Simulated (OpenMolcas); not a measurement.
Excited-state calculation, with input and output: PH₃ (part 1 of 2)

- system: PH₃
- method: MC-PDFT (ftrevPBE)/ANO-L-VDZP (OpenMolcas 26.06)

The geometry comes from this level: PBE0-D4/def2-TZVP.

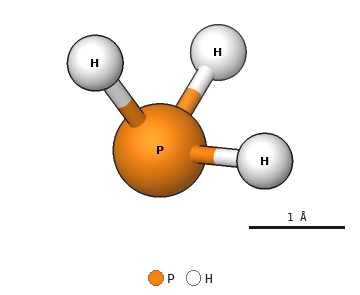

Figure 1. The structure (ball-and-stick view, seen at a tilt).

Summary

```json
{"quantity": "outcome", "value": "converged"}
{"quantity": "total energy", "value": "−343.152351 hartree"}
{"quantity": "basis functions", "value": "33"}
{"quantity": "dipole moment", "value": "1.14 debye"}
{"quantity": "hardware", "value": "1 thread of Intel Xeon @ 2.50GHz (Skylake/Cascade Lake), 96 GiB of memory available, shared host"}
{"quantity": "wall time", "value": "6.3 s"}
{"quantity": "peak memory", "value": "0.37 GiB"}
```

Input
```
&gateway
coord
4
angstrom
P        0.346000      -0.326500      -0.332800
H        0.630900      -0.034000       1.027000
H       -1.005500      -0.663000      -0.057200
H        0.028700       1.023500      -0.636900
basis
ANO-L-VDZP
group
NoSym
&seward
&rasscf
fileorb
$CurrDir/step2.RasOrb
spin
1
nactel
6 0 0
inactive
6
ras2
6
ciroot
2 2 1
orblisting
Nothing
&mcpdft
ksdft
FT:revPBE
```

Run as:
```bash
export MOLCAS_MEM=1860
pymolcas step4.inp > step4.log
```

Output
```
--- Start Module: gateway ---

                                              &GATEWAY

                       available to each process: 1.9 GB of memory, 1 thread

++    Symmetry information:
      ---------------------

                    Character Table for C1

                             E
                    a        1  x, y, xy, Rz, z, xz, Ry, yz, Rx, I
--

++    Basis set information:
      ----------------------

      Basis set label: P.ANO-L...4S3P1D.

      Electronic valence basis set:
      ------------------
      Associated Effective Charge  15.000000 au
      Associated Actual Charge     15.000000 au
      Nuclear Model: Point charge

      Shell  nPrim  nBasis  Cartesian Spherical Contaminant
         s      17       4        X
         p      12       3        X
         d       5       1                 X

      Basis set label: H.ANO-L...2S1P.

      Electronic valence basis set:
      ------------------
      Associated Effective Charge   1.000000 au
      Associated Actual Charge      1.000000 au
      Nuclear Model: Point charge

      Shell  nPrim  nBasis  Cartesian Spherical Contaminant
         s       8       2        X
         p       4       1        X
--

++    Molecular structure info:
      -------------------------

                    ************************************************
                    **** Cartesian Coordinates / bohr, angstrom ****
                    ************************************************

     Center  Label                x              y              z                     x              y              z
        1      P1               0.653845      -0.616996      -0.628901              0.346000      -0.326500      -0.332800
        2      H2               1.192228      -0.064251       1.940749              0.630900      -0.034000       1.027000
        3      H3              -1.900120      -1.252888      -0.108092             -1.005500      -0.663000      -0.057200
        4      H4               0.054235       1.934135      -1.203567              0.028700       1.023500      -0.636900

                    ***************************************
                    *    InterNuclear Distances / bohr    *
                    ***************************************

               1 P1            2 H2            3 H3            4 H4
    1 P1       0.000000
    2 H2       2.682999        0.000000
    3 H3       2.682972        3.895282        0.000000
    4 H4       2.682916        3.895548        3.895726        0.000000

                    *******************************************
                    *    InterNuclear Distances / angstrom    *
                    *******************************************

               1 P1            2 H2            3 H3            4 H4
    1 P1       0.000000
    2 H2       1.419782        0.000000
    3 H3       1.419768        2.061295        0.000000
    4 H4       1.419738        2.061435        2.061530        0.000000

                    **************************************
                    *    Valence Bond Angles / degree    *
                    **************************************
                          Atom centers                 Phi
                      2 H2       1 P1       3 H3        93.09
                      2 H2       1 P1       4 H4        93.10
                      3 H3       1 P1       4 H4        93.11
--

            Nuclear Potential Energy             17.54262184 au

--- Stop Module: gateway /rc=_RC_ALL_IS_WELL_ ---

--- Start Module: seward ---

                                              &SEWARD

                       available to each process: 1.9 GB of memory, 1 thread

               SEWARD will generate:
                  Multipole Moment integrals up to order  2
                  Kinetic Energy integrals
                  Nuclear Attraction integrals (point charge)
                  One-Electron Hamiltonian integrals
                  Velocity integrals
                  Orbital angular momentum around (  0.5763  -0.5438  -0.5543 )
                  Velocity quadrupole around (  0.5763  -0.5438  -0.5543 )
                  Two-Electron Repulsion integrals

                   Integrals are discarded if absolute value <: 1.00E-14
                   Integral cutoff threshold is set to       <: 1.00E-16

            Nuclear Potential Energy             17.54262184 au

      Basis set specifications :
      Symmetry species         a
      Basis functions           33

--- Stop Module: seward /rc=_RC_ALL_IS_WELL_ ---
--- Module seward spent 2 seconds ---

--- Start Module: rasscf ---

                                              &RASSCF

                       available to each process: 1.9 GB of memory, 1 thread

      Header of the ONEINT file:
      --------------------------

      OrdInt status: non-squared

      Cartesian coordinates in angstrom:
      -----------------------------------------------------
      No.  Label        X            Y            Z
      -----------------------------------------------------
       1   P1         0.34600000  -0.32650000  -0.33280000
       2   H2         0.63090000  -0.03400000   1.02700000
       3   H3        -1.00550000  -0.66300000  -0.05720000
       4   H4         0.02870000   1.02350000  -0.63690000
      -----------------------------------------------------
      Nuclear repulsion energy =   17.54262184

++    Wave function specifications:
      -----------------------------

      Number of closed shell electrons          12
      Number of electrons in active shells       6
      Max number of holes in RAS1 space          0
      Max nr of electrons in RAS3 space          0
      Number of inactive orbitals                6
      Number of active orbitals                  6
      Number of secondary orbitals              21
      Spin quantum number                      0.0
      State symmetry                             1
--

++    Orbital specifications:
      -----------------------

      Symmetry species                           1
                                                 a
      Frozen orbitals                            0
      Inactive orbitals                          6
      Active orbitals                            6
      RAS1 orbitals                              0
      RAS2 orbitals                              6
      RAS3 orbitals                              0
      Secondary orbitals                        21
      Deleted orbitals                           0
      Number of basis functions                 33
--

++    CI expansion specifications:
      ----------------------------

      Number of CSFs                           175
      Number of spin combinations              210
      Number of determinants                   400
      Number of root(s) required                 2
      Root chosen for geometry opt.              2
      CI roots used                              1     2
      weights                                0.500 0.500
      highest root included in the CI            2
      max. size of the explicit Hamiltonian    175
--

++    Optimization specifications:
      ----------------------------

      RASSCF algorithm: Conventional
      Maximum number of macro iterations       200
      Maximum number of SX iterations          100
      Threshold for RASSCF energy            1.000E-08
      Threshold for max MO rotation          1.000E-01
      Threshold for max BLB element          1.000E-04
      Level shift parameter                  5.000E-01
      Make Quasi-Newton update
--

      The MO-coefficients are taken from the file:
      step2.RasOrb
      Title: RASSCF average (pseudo-natural) orbitals

      Total molecular charge    0.00

      ************************************************************************************************************************
      *                                            Wave function control section                                             *
      ************************************************************************************************************************

                                         RASSCF iterations: Energy and convergence statistics
                                         ----------------------------------------------------

          iter iter root      energy       change     param      element    value   shift minimum  type update hh:mm:ss
 Nr of preliminary CI iterations:   1
        1   1    4    0  -342.38374084    0.00E+00   5.06E-05    7  23 1  5.17E-06   0.15   0.00    SX    NO    0:00:00
        2   1    3    0  -342.38374084   -1.12E-09   3.32E-05    8  23 1  2.80E-06   0.15   0.00    SX    NO    0:00:00
        3   1    3    0  -342.38374084   -4.84E-10   2.78E-05   11  14 1 -2.11E-06   0.15   0.00    SX    NO    0:00:00
        4   1    3    0  -342.38374084   -2.78E-10   2.34E-05   11  14 1 -1.85E-06   0.15   0.00    SX    NO    0:00:00
      Convergence after  4 iterations
        5   1    3    0  -342.38374084   -1.78E-10   2.34E-05   11  14 1 -1.64E-06   0.15   0.00    SX    NO    0:00:00

      ************************************************************************************************************************
                                                      Wave function printout:
                       occupation of active orbitals, and spin coupling of open shells (u,d: Spin up or down)
      ************************************************************************************************************************

      Note: transformation to natural orbitals
      has been made, which may change the order of the CSFs.

      printout of CI-coefficients larger than  0.05 for root  1
      energy=    -342.511689
      conf/sym  111111     Coeff  Weight
             1  222000  -0.98685 0.97386
            20  2udu0d   0.05054 0.00255
            29  202200   0.06867 0.00472
            38  ud2u0d   0.07291 0.00532

      printout of CI-coefficients larger than  0.05 for root  2
      energy=    -342.255793
      conf/sym  111111     Coeff  Weight
             3  22u0d0  -0.98442 0.96908
            36  ud2ud0  -0.06115 0.00374
            72  20u2d0  -0.07362 0.00542
            84  uduudd   0.06712 0.00450

      Natural orbitals and occupation numbers for root  1
      sym 1:   1.981070   1.976395   1.996024   0.025634   0.000446   0.020431

      Natural orbitals and occupation numbers for root  2
      sym 1:   1.981156   1.969464   1.012502   0.027749   0.991336   0.017792

      ************************************************************************************************************************
      *                                                    Final results                                                     *
      ************************************************************************************************************************

++    Final optimization conditions:
      ------------------------------

      Average CI energy                            -342.38374084
      RASSCF energy for state  2                   -342.25579277
      Super-CI energy                                -0.00000000
      RASSCF energy change                           -0.00000000
      Max change in MO coefficients              -2.059E-05
      Max non-diagonal density matrix element     2.338E-05
      Maximum BLB matrix element                 -1.644E-06
      (orbital pair  11,  14 in symmetry   1)
      Norm of electronic gradient            9.092E-02
--

      Final state energy(ies):
      ------------------------

::    RASSCF root number  1 Total energy:   -342.51168892
::    RASSCF root number  2 Total energy:   -342.25579277
      Von Neumann Entropy (Root   1) =  0.18421
```
